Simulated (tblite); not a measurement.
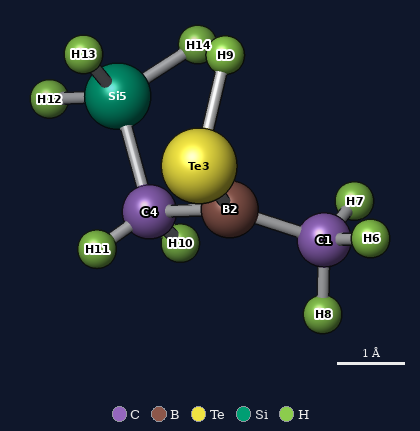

**Figure 1.** The input geometry (ball-and-stick view, seen at a tilt; atoms are numbered from 1 in the order of the input). Bond lengths as drawn: B–C 1.53 to 1.62 Å, B–Te 2.19 Å, C–H 1.03 to 1.16 Å, C–Si 1.86 Å, H–Si 1.44 to 1.50 Å and H–Te 1.75 Å.

**Energy and gradient calculation of C₂H₉BSiTe**

The run: energy and gradient calculation of C₂H₉BSiTe, SMILES CB([TeH])C[SiH3]. Method and program: GFN2-xTB, R-SCC (tblite 0.8.0).

The geometry: force field.

## The input (calc.py)
```python
import json
import numpy as np
from tblite.interface import Calculator
from tblite.interface import symbols_to_numbers

symbols = list(map(str, np.loadtxt("molecule.xyz", skiprows=2, usecols=0, dtype=str, ndmin=1)))
numbers = np.array(symbols_to_numbers(symbols))
positions = np.loadtxt("molecule.xyz", skiprows=2, usecols=(1, 2, 3), ndmin=2) / 0.5291772

calc = Calculator("GFN2-xTB", numbers, positions, charge=0, uhf=0)
calc.set("temperature", 1000 * 3.166811563e-6)
sp = calc.singlepoint()

print(f"Total energy: {sp.get('energy') * 2625.4996:.8f} kJ/mol")
eps = np.atleast_2d(sp.get("orbital-energies")) * 27.211386
occ = np.atleast_2d(sp.get("orbital-occupations"))
filled = occ.sum(axis=0) if eps.shape[0] == 1 else occ[0]
homo = np.nonzero(filled > 0.5)[0].max()
print("  MO   occupation   energy/eV")
for i in range(max(0, homo - 4), min(eps.shape[1], homo + 5)):
    print(f"{i + 1:4d} {filled[i]:10.4f} {eps[0, i]:12.4f}")
mu = sp.get("dipole") * 2.541746
print(f"dipole: {np.linalg.norm(mu):.4f} D, components " + " ".join(f"{c:.4f}" for c in mu))
q = sp.get("charges")
g = sp.get("gradient")
print("atom     charge      dE/dx        dE/dy        dE/dz   (Eh/bohr)")
for i, s in enumerate(symbols):
    print(f"{s:<2}{i + 1:<3} {q[i]:9.4f} {g[i, 0]:12.7f} {g[i, 1]:12.7f} {g[i, 2]:12.7f}")
print(f"gradient norm {np.linalg.norm(g):.6f} Eh/bohr")
out = {k: np.asarray(sp.get(k)).tolist() for k in ("energy", "gradient", "charges", "dipole", "orbital-energies", "orbital-occupations")}
out.update(symbols=symbols, positions=(positions * 0.529177210903).tolist())
json.dump(out, open("results.json", "w"))
```

## File molecule.xyz
```
14
start geometry
C     -1.669500     1.164100     0.027600
B     -0.180500     0.836900     0.125500
Te     0.995200     1.661000     1.784700
C      0.585100    -0.050400    -0.994800
Si     1.053600    -1.703300    -0.281700
H     -2.014500     1.870100     0.866800
H     -2.295800     0.281100     0.037900
H     -1.863900     1.767900    -0.941400
H      0.676800     0.263500     2.784100
H     -0.207000    -0.258700    -1.788300
H      1.381500     0.472000    -1.383800
H      1.670500    -2.515500    -1.304100
H      1.996400    -1.438100     0.779100
H     -0.140700    -2.379900     0.317300
```

Run as:
```bash
python calc.py
```

## Log
```
------------------------------------------------------------
  cycle        total energy    energy error   density error
------------------------------------------------------------
      1     -14.67275254010  -1.4826341E+01   3.0805955E-01
      2     -14.44149814592   2.3125439E-01   2.0542493E-01
      3     -14.41099517922   3.0502967E-02   1.9864404E-01
      4     -14.84632407599  -4.3532890E-01   1.3529285E-01
      5     -14.87420079114  -2.7876715E-02   1.3146311E-01
      6     -14.87117280465   3.0279865E-03   7.3712738E-02
      7     -14.87700603712  -5.8332325E-03   3.9878022E-02
      8     -14.87926982801  -2.2637909E-03   2.8525924E-02
      9     -14.87946690736  -1.9707935E-04   7.7671460E-03
     10     -14.87951134063  -4.4433276E-05   2.4995321E-03
     11     -14.87950455049   6.7901398E-06   2.6961444E-03
     12     -14.87953131765  -2.6767152E-05   7.3590050E-04
     13     -14.87953360145  -2.2838061E-06   3.0216195E-04
     14     -14.87953391889  -3.1743993E-07   6.4807219E-05
     15     -14.87953393053  -1.1632771E-08   5.8176351E-05
     16     -14.87953393359  -3.0642884E-09   2.2608221E-05
     17     -14.87953393408  -4.8686388E-10   3.5458670E-06
------------------------------------------------------------

 total:                                   0.005 sec
Total energy: -39066.21039210 kJ/mol
  MO   occupation   energy/eV
  11     2.0000     -11.5373
  12     2.0000     -11.4129
  13     2.0000     -10.8830
  14     2.0000     -10.0809
  15     2.0000      -8.8983
  16     0.0000      -6.7565
  17     0.0000      -4.7526
  18     0.0000      -4.6899
  19     0.0000      -4.5119
dipole: 2.9536 D, components -1.3809 -0.4746 -2.5674
atom     charge      dE/dx        dE/dy        dE/dz   (Eh/bohr)
C 1     -0.1812    0.0215956   -0.0436204    0.0022053
B 2      0.2360   -0.0307779    0.0139157    0.0118188
Te3     -0.0573   -0.0010277    0.0122957   -0.0147840
C 4     -0.2432    0.0803300   -0.0036033   -0.0143986
Si5      0.4569    0.0049513    0.0139602   -0.0118602
H 6      0.0219   -0.0046382    0.0208992    0.0209889
H 7      0.0454    0.0042098   -0.0010157    0.0039399
H 8      0.0309   -0.0013333    0.0214332   -0.0245838
H 9     -0.0290   -0.0027925   -0.0155346    0.0119634
H 10    -0.0004   -0.0224640   -0.0053924   -0.0081150
H 11     0.0366   -0.0325185   -0.0164737    0.0183460
H 12    -0.0992   -0.0020165    0.0054949    0.0056174
H 13    -0.0954   -0.0065525    0.0015719   -0.0065574
H 14    -0.1219   -0.0069657   -0.0039306    0.0054193
gradient norm 0.126341 Eh/bohr
```

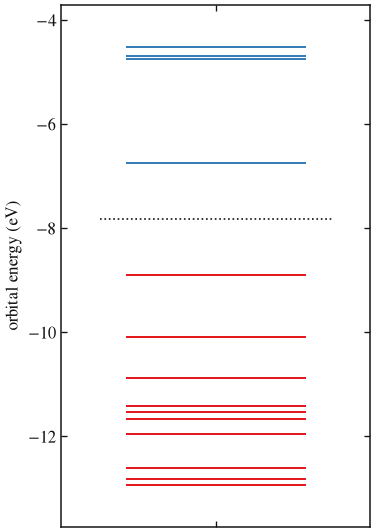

**Figure 2.** Orbital energies near the frontier; the dotted line parts filled from empty levels, and levels within 0.02 eV of each other stand side by side. Highest filled −8.90 eV, lowest empty −6.76 eV, 2.14 eV apart.

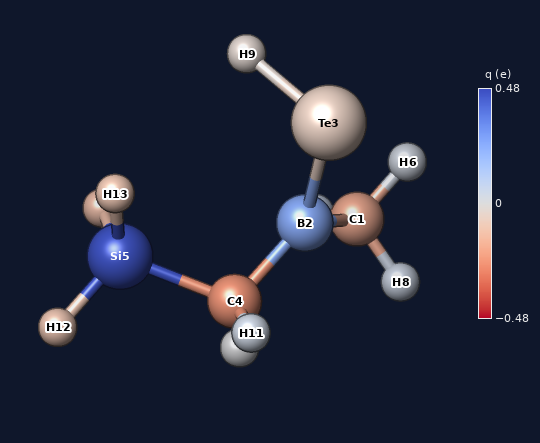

**Figure 3.** Mulliken charges, as the colour of each atom (ball-and-stick view, seen at a tilt; atoms are numbered from 1 in the order of the input). By element: C −0.24 to −0.18, B +0.24, Te −0.06, Si +0.46 and H −0.12 to +0.05 e.

## Summary

- outcome: converged
- total energy: −14.879534 hartree
- basis functions: 39
- largest force: 4.201 eV/Å
- HOMO: −8.90 eV
- LUMO: −6.76 eV
- dipole moment: 2.95 D
- hardware: 1 thread of AMD EPYC (Zen 5), 16 GiB of memory available, shared host
- peak memory: 0.067 GiB

Settings noted for this run: electronic_temperature.

The tblite run behind this (14 atoms in its input) took 0.08 s (wall time) on one thread of AMD EPYC 9R45 (Zen 5). The machine was shared with other jobs.
